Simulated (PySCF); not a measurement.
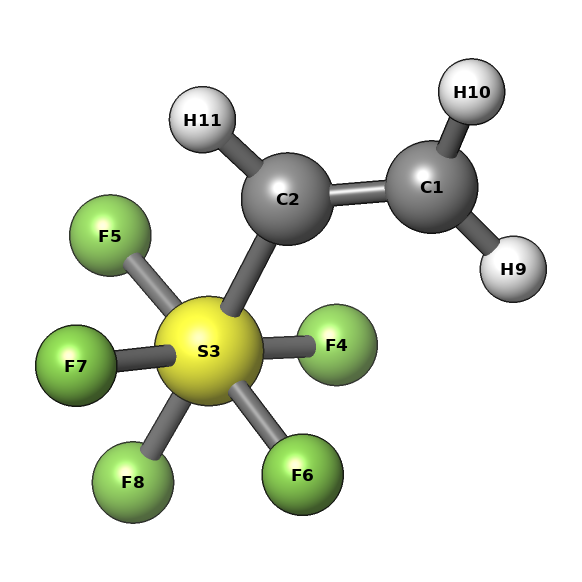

Computed geometry: PBE0-D3(BJ)/def2-TZVP optimisation. No frequency run is at hand to confirm it as a minimum. Method: B3LYP/pcJ-2 indirect spin-spin coupling, non-relativistic, gas phase (PySCF 2.14.0). Isotopes: 13C, 19F, 1H, 33S.

Give the spin–spin coupling constants of these pairs, with the number of bonds between them: S3/F7, S3/F8, F4/F6, F4/F7, F5/F6, F5/F8, F7/F8, C1/F5, C1/F6, F4/H11.

```tsv
pair	bonds apart	J (Hz)
S3, F7	1	−261.5
S3, F8	1	−320.3
F4, F6	2	−144.7
F4, F7	2	−48.0
F5, F6	2	−48.1
F5, F8	2	−243.6
F7, F8	2	−242.7
C1, F5	3	8.5
C1, F6	3	2.9
F4, H11	3	12.7
```

Density functionals are unreliable for couplings to fluorine, so those rows may be far off.

Time and hardware: the B3LYP/pcJ-2 indirect spin-spin coupling run behind this (11 atoms in its input) took 5.2 min of wall time on 2 threads of Intel Xeon at 2.5 GHz, with a peak memory of 2.8 GiB. The host was shared, so the time is rough.
